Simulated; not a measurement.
# BH5N2: molecular dynamics

The plan is to follow the molecule's vibrations and see whether its bonds hold. The start is relaxed first. Runs: 150 steps of 1 fs under a Nosé-Hoover thermostat at 1000 K; 40 steps of 3 fs under a Nosé-Hoover thermostat at 50 K. SMILES of the start: NBN.

Program: an electronic-structure code. Level of theory: RKS PBE/def2-mTZVP. These are calculated values, not measurements.

### Step 1. The starting structure

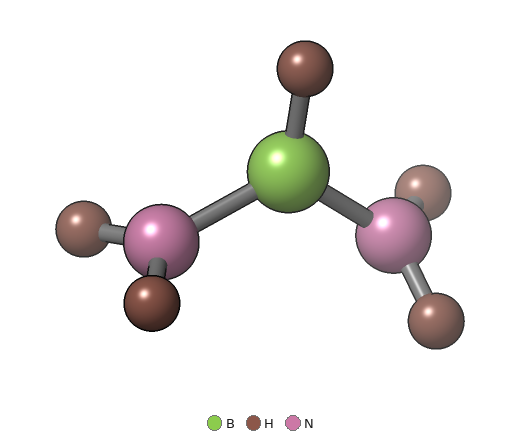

Start, viewed from a chosen angle; boron green, hydrogen brown, nitrogen pink.

Coordinates:

```xyz
8

B     0.0000    0.0000    0.0000
H     0.0000    0.0000    1.1900
N     1.3423    0.0000   -0.7750
H     1.8089   -0.9179   -1.0268
H     1.7937    0.9179   -1.0532
N    -1.3423    0.0000   -0.7750
H    -2.0112   -0.8164   -0.6764
H    -1.5914    0.8164   -1.4036
```

### Step 2. Preparing the start

input.yaml

```yaml
crystal:
  periodic: [false, false, false]
  atoms:
    - { symbol: B, position_ang: [0.0, 0.0, 0.0] }
    - { symbol: H, position_ang: [0.0, 0.0, 1.19] }
    - { symbol: "N", position_ang: [1.3423, 0.0, -0.775] }
    - { symbol: H, position_ang: [1.8089, -0.9179, -1.0268] }
    - { symbol: H, position_ang: [1.7937, 0.9179, -1.0532] }
    - { symbol: "N", position_ang: [-1.3423, 0.0, -0.775] }
    - { symbol: H, position_ang: [-2.0112, -0.8164, -0.6764] }
    - { symbol: H, position_ang: [-1.5914, 0.8164, -1.4036] }
basis:
  gaussian: { orbitals: def2-mTZVP }
hamiltonian:
  xc: pbe
relax:
  f_tol: 0.02
  max_steps: 40
output:
  orbitals: {}
```

On the command line:

```
> dft run input.yaml --threads 1 --pin off --max-ram 2048MiB --backend cpu --events-out ev --progress --plain --runs-dir out
```

What it wrote, shortened:

```text
Warning: RAYON_NUM_THREADS=1 ignored (pool sized by the plan → 1); use --threads N
[...]
Functional definition: PBE
[...]
670 factors; their error is unknown
[...]
mean field -3733.74641382 eV, -137.2126498838 hartree, gradient 4.3e-5 eV, S^2 0.000000; 0 other end points of the search recorded, 0 dependent functions left out
[...]
reference -3733.74645297 eV, -137.2126513223 hartree; 12, 12 occupied and 60, 60 virtual orbitals, 670 factors
relax step   1: F+E_penalty+E_count = -3733.74641382 eV  Δ(F+E_penalty+E_count) = +0.000e0 eV  max|allowed force component| = 2.992e0 eV/Å  Δτ_max = 0.0000 Å  (27 SCF iters, accepted)
[...]
relax step   4: F+E_penalty+E_count = -3735.32432029 eV  Δ(F+E_penalty+E_count) = -2.712e-1 eV  max|allowed force component| = 9.783e-1 eV/Å  Δτ_max = 0.2000 Å  (35 SCF iters, accepted)
[...]
relax step   7: F+E_penalty+E_count = -3735.90083224 eV  Δ(F+E_penalty+E_count) = -1.759e-1 eV  max|allowed force component| = 1.723e0 eV/Å  Δτ_max = 0.1964 Å  (35 SCF iters, accepted)
[...]
relax step  10: F+E_penalty+E_count = -3736.18519745 eV  Δ(F+E_penalty+E_count) = -1.916e-2 eV  max|allowed force component| = 7.306e-2 eV/Å  Δτ_max = 0.1098 Å  (27 SCF iters, accepted)
[...]
relax step  11: F+E_penalty+E_count = -3736.18585945 eV  Δ(F+E_penalty+E_count) = -6.620e-4 eV  max|allowed force component| = 2.098e-2 eV/Å  Δτ_max = 0.0166 Å  (30 SCF iters, accepted)
[...]
relax step  12: F+E_penalty+E_count = -3736.18589958 eV  Δ(F+E_penalty+E_count) = -4.013e-5 eV  max|allowed force component| = 2.851e-3 eV/Å  Δτ_max = 0.0035 Å  (22 SCF iters, accepted)
670 factors; their error is unknown
mean field -3736.18589958 eV, -137.3022993318 hartree, gradient 2.3e-5 eV, S^2 0.000000; 1 other end points of the search recorded, 0 dependent functions left out
[...]
reference -3736.18593528 eV, -137.3023006439 hartree; 12, 12 occupied and 60, 60 virtual orbitals, 670 factors
Total energy: -3736.18593528 eV, -137.3023006439 hartree
Atom 0 at    -0.001578    -0.252323    -0.152922 Å, force     0.000079    -0.000818     0.002851 eV/Å
Atom 1 at    -0.005473    -0.881335     0.874938 Å, force    -0.000080     0.001103    -0.001984 eV/Å
Atom 2 at     1.247993     0.067063    -0.743978 Å, force     0.000360    -0.000507     0.000095 eV/Å
Atom 3 at     2.127997    -0.217142    -0.328997 Å, force    -0.001064    -0.000176     0.000245 eV/Å
Atom 4 at     1.366181     0.591243    -1.606886 Å, force     0.000615     0.000504    -0.000905 eV/Å
Atom 5 at    -1.246755     0.133045    -0.713111 Å, force    -0.000506    -0.000363     0.000543 eV/Å
Atom 6 at    -2.129987    -0.103868    -0.275874 Å, force     0.001228    -0.000357    -0.000193 eV/Å
Atom 7 at    -1.358379     0.663317    -1.573170 Å, force    -0.000632     0.000614    -0.000652 eV/Å
Dipole moment:     0.000983     0.157435    -0.257055 e Å
```

Run time: 21 s. Hardware: 1 thread of Arm Neoverse V1, shared host; peak memory 0.11 GiB.

Step by step:

```
step  energy from step 1 (eV)  largest force component (eV/Å)
   1                   0.0000                          2.9923
   2                  -0.7700                          1.4520
   3                  -1.3067                          0.9790
   4                  -1.5779                          0.9783
   5                  -1.7668                          1.5625
   6                  -1.9785                          1.2785
   7                  -2.1544                          1.7231
   8                  -2.3255                          0.8444
   9                  -2.4196                          0.2242
  10                  -2.4388                          0.0731
  11                  -2.4394                          0.0210
  12                  -2.4395                          0.0029
```

Step 1 is the start.

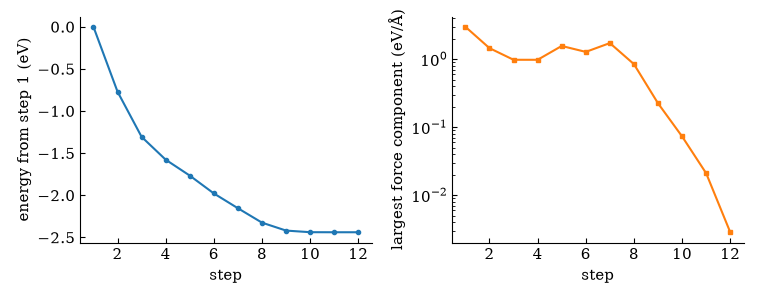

Energy and largest force along the relaxation.

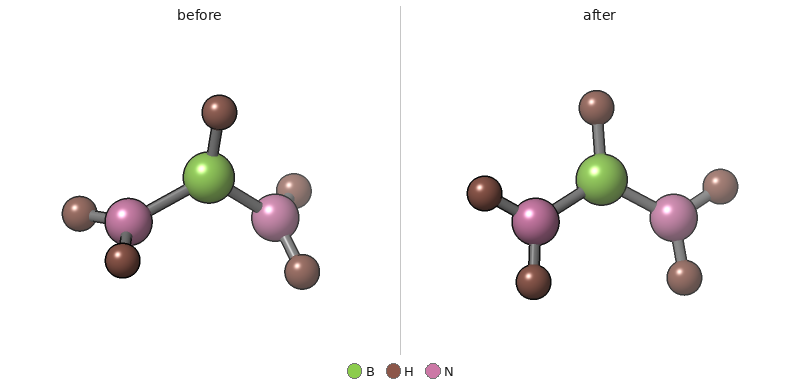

The structure before (left) and after (right), drawn at the same scale.

After: Bond lengths: B1–H2 1.205 Å, B1–N3 1.419 Å, N3–H4 1.014 Å, N3–H5 1.017 Å, B1–N6 1.419 Å, N6–H7 1.014 Å, N6–H8 1.017 Å. Angles: H2–B1–N3 118.4°, H2–B1–N6 118.4°, N3–B1–N6 123.2°, B1–N3–H4 122.1°, B1–N3–H5 124.9°, H4–N3–H5 113.0°, B1–N6–H7 122.1°, B1–N6–H8 124.9°, H7–N6–H8 113.0°.

### Step 3. Run 1

150 steps of 1 fs under a Nosé-Hoover thermostat at 1000 K, from the relaxed start.

input.yaml

```yaml
crystal:
  periodic: [false, false, false]
  atoms:
    - { symbol: B, position_ang: [-0.001578, -0.252323, -0.152922] }
    - { symbol: H, position_ang: [-0.005473, -0.881335, 0.874938] }
    - { symbol: "N", position_ang: [1.247993, 0.067063, -0.743978] }
    - { symbol: H, position_ang: [2.127997, -0.217142, -0.328997] }
    - { symbol: H, position_ang: [1.366181, 0.591243, -1.606886] }
    - { symbol: "N", position_ang: [-1.246755, 0.133045, -0.713111] }
    - { symbol: H, position_ang: [-2.129987, -0.103868, -0.275874] }
    - { symbol: H, position_ang: [-1.358379, 0.663317, -1.57317] }
basis:
  gaussian: { orbitals: def2-mTZVP }
hamiltonian:
  xc: pbe
md:
  timestep: 1.0
  n_steps: 150
  ensemble: nvt_nose_hoover
  temperature: 1000.0
  initial_velocities: maxwell_boltzmann
  seed: 531286
  nose_hoover: { tau: 50.0, chain_length: 3 }
```

On the command line:

```
> dft run input.yaml --threads 1 --pin off --max-ram 2048MiB --backend cpu --events-out ev --progress --plain --runs-dir out
```

What it wrote, shortened:

```text
Warning: RAYON_NUM_THREADS=1 ignored (pool sized by the plan → 1); use --threads N
[...]
[... 1 set-up line as earlier in the session ...]
[...]
670 factors; their error is unknown
[...]
mean field -3736.18590230 eV, -137.3022994318 hartree, gradient 6.0e-6 eV, S^2 0.000000; 0 other end points of the search recorded, 0 dependent functions left out
[...]
reference -3736.18593810 eV, -137.3023007474 hartree; 12, 12 occupied and 60, 60 virtual orbitals, 670 factors
md step     0: t =     0.00 fs  T =  1000.0 K  F+E_penalty+E_count = -3736.18590230 eV  E_kin = 0.775560 eV  conserved = -3735.41034231 eV  (25 SCF iters)
[...]
md step    18: t =    18.00 fs  T =   638.8 K  F+E_penalty+E_count = -3735.87822224 eV  E_kin = 0.495403 eV  conserved = -3735.40568739 eV  (30 SCF iters)
[...]
md step    36: t =    36.00 fs  T =   355.4 K  F+E_penalty+E_count = -3735.56096254 eV  E_kin = 0.275613 eV  conserved = -3735.39461721 eV  (27 SCF iters)
[...]
md step    54: t =    54.00 fs  T =   853.5 K  F+E_penalty+E_count = -3735.80377787 eV  E_kin = 0.661960 eV  conserved = -3735.39855369 eV  (29 SCF iters)
[...]
md step    72: t =    72.00 fs  T =   951.3 K  F+E_penalty+E_count = -3735.70905925 eV  E_kin = 0.737768 eV  conserved = -3735.39460115 eV  (29 SCF iters)
md step    73: t =    73.00 fs  T =  1077.9 K  F+E_penalty+E_count = -3735.80682464 eV  E_kin = 0.835981 eV  conserved = -3735.40533984 eV  (30 SCF iters)
md step    74: t =    74.00 fs  T =   941.9 K  F+E_penalty+E_count = -3735.68092066 eV  E_kin = 0.730472 eV  conserved = -3735.39560443 eV  (27 SCF iters)
```

### Step 4. The output, continued: dynamics from the start

Output, continued, shortened:

```text
md step    75: t =    75.00 fs  T =   678.2 K  F+E_penalty+E_count = -3735.45312851 eV  E_kin = 0.525965 eV  conserved = -3735.38054941 eV  (28 SCF iters)
[...]
md step    94: t =    94.00 fs  T =   917.6 K  F+E_penalty+E_count = -3735.51794604 eV  E_kin = 0.711659 eV  conserved = -3735.38313589 eV  (29 SCF iters)
[...]
md step   113: t =   113.00 fs  T =  1435.0 K  F+E_penalty+E_count = -3735.84686960 eV  E_kin = 1.112964 eV  conserved = -3735.38885051 eV  (30 SCF iters)
[...]
md step   132: t =   132.00 fs  T =   812.4 K  F+E_penalty+E_count = -3735.29418304 eV  E_kin = 0.630030 eV  conserved = -3735.38686740 eV  (30 SCF iters)
[...]
md step   149: t =   149.00 fs  T =   920.5 K  F+E_penalty+E_count = -3735.27491191 eV  E_kin = 0.713924 eV  conserved = -3735.37107918 eV  (30 SCF iters)
[...]
md step   150: t =   150.00 fs  T =   738.6 K  F+E_penalty+E_count = -3735.12020670 eV  E_kin = 0.572807 eV  conserved = -3735.36042544 eV  (27 SCF iters)
Total energy: -3735.12024232 eV, -137.2631371499 hartree
Atom 0 at     0.034354    -0.300976    -0.222530 Å, force    -2.466697     2.243607    -2.719404 eV/Å
Atom 1 at    -0.068750    -1.029881     0.599704 Å, force     0.106351    -1.494158     2.564961 eV/Å
Atom 2 at     1.280161     0.071974    -0.716956 Å, force     1.384539    -0.293047     0.870615 eV/Å
Atom 3 at     2.139255     0.087176    -0.188528 Å, force    -0.012284    -1.001484     1.274775 eV/Å
Atom 4 at     1.646744     0.499690    -1.512532 Å, force    -0.749913     1.276305    -2.463969 eV/Å
Atom 5 at    -1.299480     0.176456    -0.703872 Å, force     0.696302    -2.309066     5.338298 eV/Å
Atom 6 at    -2.118128    -0.085121    -0.040747 Å, force     1.843296     0.255263    -1.365925 eV/Å
Atom 7 at    -1.698476     0.430643    -1.525280 Å, force    -0.801593     1.322581    -3.499350 eV/Å
Dipole moment:     0.098077     0.121446    -0.173644 e Å
```

Run time: 3.8 min. Hardware: 1 thread of Arm Neoverse V1, shared host; peak memory 0.1 GiB.

### Step 5. The trajectory

The trajectory, every 11 steps (energies from step 0):

```
time (fs)  T (K)  potential energy change (meV/atom)  conserved energy change (meV/atom)
      0.0   1000                                 0.0                                0.00
     11.0    389                                62.1                                2.14
     22.0    384                                66.5                                2.23
     33.0    632                                48.7                                1.01
     44.0    574                                65.8                                2.68
     55.0    880                                46.9                                1.57
     66.0    421                               107.5                                3.24
     77.0    537                               106.2                                3.16
     88.0    960                                74.9                                2.85
     99.0    669                               110.2                                3.71
    110.0   1002                                81.5                                2.31
    121.0    854                               104.3                                3.87
    132.0    812                               111.5                                2.93
    143.0   1209                                79.5                                2.38
    150.0    739                               133.2                                6.24
```

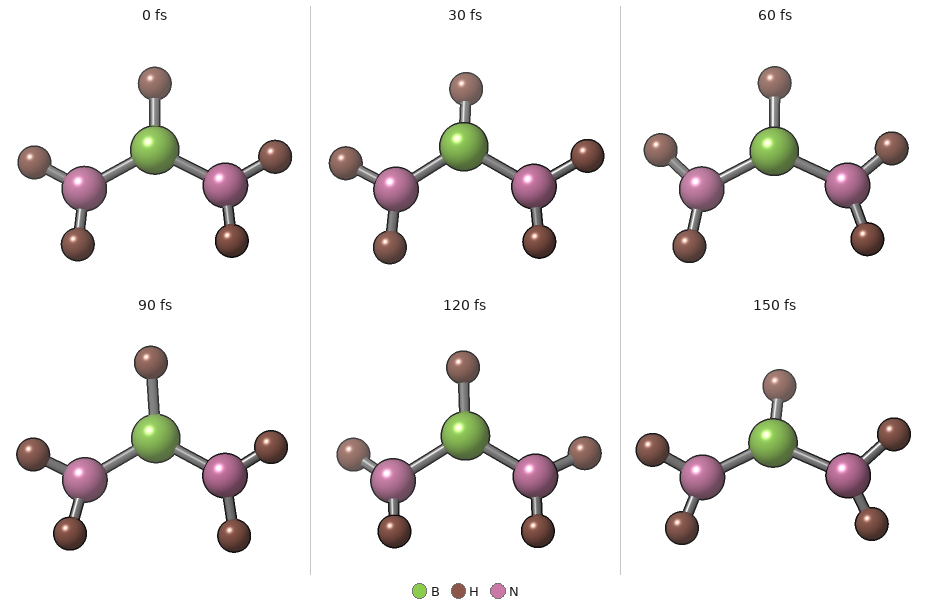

The system at six times, viewed from a chosen angle. Sticks join atoms within a bonding distance in each frame.

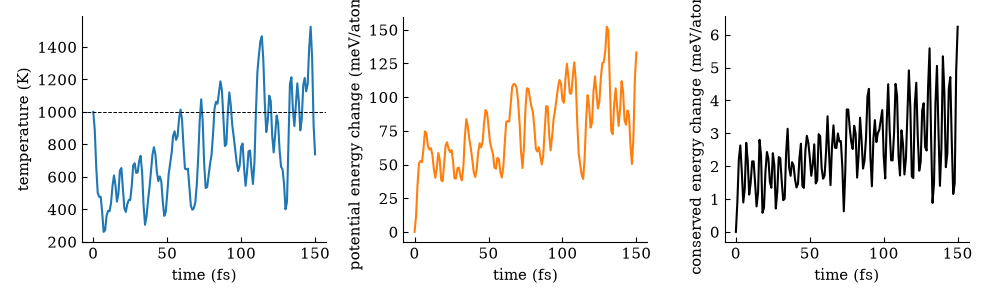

Traces against time; each panel has its own scale. The dashed line is the set temperature.

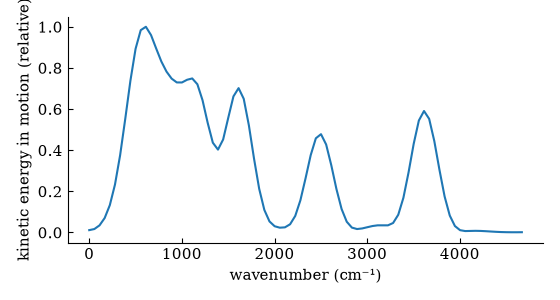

Power spectrum of the mass-weighted velocities; a run of 150 fs resolves no finer than about 440 cm⁻¹.

Maxima of the velocity power spectrum (cm⁻¹, relative height; resolution about 440 cm⁻¹): 610 (100), 1110 (75), 1610 (70), 2500 (48), 3610 (59).

### Step 6. Frames from the trajectory

Extended XYZ, with forces in eV/Å:

```xyz
8
time_fs=19.0 T=654 dE=0.3009
B    -0.018   -0.210   -0.129    1.785   -2.132    1.713
H     0.027   -0.908    0.857   -0.221    0.053    0.075
N     1.223    0.063   -0.739   -0.559    0.801   -0.317
H     2.115   -0.372   -0.552    0.057    0.176    0.030
H     1.128    0.650   -1.562    0.914   -0.063   -0.394
N    -1.205    0.111   -0.719   -2.372    0.377   -0.159
H    -2.157   -0.147   -0.411    0.894    0.345   -0.105
H    -1.176    0.743   -1.493   -0.498    0.445   -0.845
8
time_fs=38.0 T=533 dE=0.4993
B    -0.016   -0.332   -0.133    0.704    1.416   -0.798
H    -0.018   -0.975    0.988    0.022    0.894   -1.460
N     1.275    0.123   -0.758   -2.498   -1.510    2.303
H     2.072   -0.207   -0.230    0.641    0.073   -0.673
H     1.358    0.410   -1.717    0.410    0.119   -0.311
N    -1.253    0.153   -0.728   -0.749   -1.722    3.470
H    -2.144    0.075   -0.146    1.462    0.004   -1.239
H    -1.408    0.556   -1.612    0.008    0.727   -1.293
8
time_fs=56.0 T=828 dE=0.4397
B     0.013   -0.212   -0.210   -0.856    0.749   -0.817
H     0.002   -0.717    0.791   -0.016   -1.227    2.092
N     1.290    0.059   -0.731   -1.856   -0.399    0.870
H     2.023   -0.307   -0.155    1.101    0.215   -0.534
H     1.342    0.499   -1.612    1.292    0.524   -1.178
N    -1.283    0.120   -0.702   -0.315   -1.369    2.168
H    -2.121   -0.185   -0.136    1.226    0.597   -1.036
H    -1.488    0.620   -1.517   -0.575    0.910   -1.563
8
time_fs=75.0 T=678 dE=0.7328
B     0.003   -0.102   -0.153   -0.064   -3.496    2.126
H    -0.018   -0.879    0.943    0.114    1.204   -1.512
N     1.284    0.009   -0.776   -1.837    0.407    0.519
H     2.038   -0.420   -0.269    0.754    0.507   -0.057
H     1.400    0.798   -1.385    1.065    0.192   -0.581
N    -1.275    0.087   -0.713   -1.073   -1.485    2.224
H    -2.172   -0.354   -0.331    1.853    1.119   -0.539
H    -1.405    0.740   -1.413   -0.814    1.552   -2.179
8
time_fs=94.0 T=918 dE=0.6680
B    -0.020   -0.372   -0.119    1.010    3.184   -2.531
H     0.016   -0.818    0.975   -0.084   -0.312    0.297
N     1.249    0.093   -0.773   -1.536   -1.623    1.665
H     2.060    0.129   -0.161    0.303   -0.076   -0.508
H     1.328    0.537   -1.680    0.040    0.159    0.135
N    -1.228    0.179   -0.730   -0.889   -2.217    5.545
H    -2.119    0.094   -0.116    1.648    0.086   -1.863
H    -1.363    0.393   -1.656   -0.492    0.799   -2.742
8
time_fs=112.0 T=1349 dE=0.4021
B    -0.008   -0.273   -0.134    0.597   -0.553    0.534
H     0.004   -0.989    0.818   -0.094    0.093    0.489
N     1.211    0.079   -0.731    1.157    0.084   -0.479
H     2.189   -0.115   -0.519   -0.474   -0.425    0.634
H     1.212    0.506   -1.637   -0.205    0.621   -0.747
N    -1.206    0.167   -0.715   -2.466   -1.458    4.103
H    -2.150   -0.130   -0.279    2.019    0.626   -1.235
H    -1.228    0.372   -1.645   -0.533    1.011   -3.300
8
time_fs=131.0 T=445 dE=1.1949
B     0.016   -0.159   -0.149   -1.662   -2.259    2.551
H    -0.019   -0.753    1.046    0.234    0.420   -1.924
N     1.247    0.048   -0.752    1.593   -0.035   -0.131
H     2.077   -0.509   -0.657    0.131   -0.998    1.465
H     1.634    0.708   -1.367   -0.704    1.811   -1.676
N    -1.272    0.105   -0.698   -1.405   -2.506    2.157
H    -2.173   -0.489   -0.672    2.142    1.239    0.706
H    -1.345    0.743   -1.397   -0.328    2.329   -3.147
8
time_fs=150.0 T=739 dE=1.0657
B     0.034   -0.301   -0.223   -2.467    2.244   -2.719
H    -0.069   -1.030    0.600    0.106   -1.494    2.565
N     1.280    0.072   -0.717    1.385   -0.293    0.871
H     2.139    0.087   -0.189   -0.012   -1.002    1.275
H     1.647    0.500   -1.512   -0.750    1.276   -2.464
N    -1.300    0.176   -0.704    0.696   -2.309    5.338
H    -2.118   -0.085   -0.041    1.843    0.255   -1.366
H    -1.698    0.431   -1.525   -0.802    1.323   -3.499
```

On run 1: Against a set 1000 K the second half averages 919 K with a spread of 255 K. The conserved energy strays from its start by at most 6.24 meV/atom, 8.5 % of the mean kinetic energy, which is poor: the step of 1 fs is too long for the fastest motion. No bond forms or breaks.

### Step 7. Run 2

40 steps of 3 fs under a Nosé-Hoover thermostat at 50 K, starting from the last frame of an earlier run, with new velocities.

input.yaml

```yaml
crystal:
  periodic: [false, false, false]
  atoms:
    - { symbol: B, position_ang: [0.034354, -0.300976, -0.22253] }
    - { symbol: H, position_ang: [-0.06875, -1.029881, 0.599704] }
    - { symbol: "N", position_ang: [1.280161, 0.071974, -0.716956] }
    - { symbol: H, position_ang: [2.139255, 0.087176, -0.188528] }
    - { symbol: H, position_ang: [1.646744, 0.49969, -1.512532] }
    - { symbol: "N", position_ang: [-1.29948, 0.176456, -0.703872] }
    - { symbol: H, position_ang: [-2.118128, -0.085121, -0.040747] }
    - { symbol: H, position_ang: [-1.698476, 0.430643, -1.52528] }
basis:
  gaussian: { orbitals: def2-mTZVP }
hamiltonian:
  xc: pbe
md:
  timestep: 3.0
  n_steps: 40
  ensemble: nvt_nose_hoover
  temperature: 50.0
  initial_velocities: maxwell_boltzmann
  seed: 474152
```

On the command line:

```
> dft run input.yaml --threads 1 --pin off --max-ram 2048MiB --backend cpu --events-out ev --progress --plain --runs-dir out
```

What it wrote, shortened:

```text
Warning: RAYON_NUM_THREADS=1 ignored (pool sized by the plan → 1); use --threads N
[...]
[... 1 set-up line as earlier in the session ...]
[...]
670 factors; their error is unknown
[...]
mean field -3735.12020036 eV, -137.2631356079 hartree, gradient 1.9e-5 eV, S^2 0.000000; 0 other end points of the search recorded, 0 dependent functions left out
[...]
reference -3735.12023598 eV, -137.2631369167 hartree; 12, 12 occupied and 60, 60 virtual orbitals, 670 factors
md step     0: t =     0.00 fs  T =    50.0 K  F+E_penalty+E_count = -3735.12020036 eV  E_kin = 0.038778 eV  conserved = -3735.08142236 eV  (26 SCF iters)
[...]
md step    10: t =    30.00 fs  T = 42470.1 K  F+E_penalty+E_count = -3729.29658282 eV  E_kin = 32.938082 eV  conserved = -3677.31024555 eV  (79 SCF iters)
[...]
md step    20: t =    60.00 fs  T =   322.7 K  F+E_penalty+E_count = -3729.43285154 eV  E_kin = 0.250247 eV  conserved = -3677.43745913 eV  (33 SCF iters)
[...]
md step    40: t =   120.00 fs  T =    12.0 K  F+E_penalty+E_count = -3729.49720303 eV  E_kin = 0.009280 eV  conserved = -3677.44444669 eV  (81 SCF iters)
Total energy: -3729.49725424 eV, -137.0564961494 hartree
Atom 0 at     0.100708    -0.437508     0.026244 Å, force     0.025814    -0.058361    -0.125499 eV/Å
Atom 1 at     0.381596    -1.164493     0.973164 Å, force     0.014609     0.128881    -0.019253 eV/Å
Atom 2 at     1.165635     0.105471    -0.740960 Å, force    -2.161155     1.191681    -1.927919 eV/Å
Atom 3 at     2.109398    -0.106024    -0.617009 Å, force     1.969340    -0.557196     0.367287 eV/Å
Atom 4 at     0.973173     0.538405    -1.697846 Å, force     0.256143    -0.647139     1.624447 eV/Å
Atom 5 at    -1.243968    -0.123305    -0.221431 Å, force     0.144916     0.202651     0.063175 eV/Å
Atom 6 at    -1.925724    -0.880611    -0.176149 Å, force    -0.249914    -0.260240     0.017629 eV/Å
Atom 7 at    -1.529349     6.679383   -10.187801 Å, force     0.000247    -0.000277     0.000132 eV/Å
Dipole moment:     0.426518    -0.590245     0.284255 e Å
```

Wall time 64 s (1 thread of Arm Neoverse V1, shared host); peak memory 0.11 GiB.

(Part 1 of 2 ends here.)
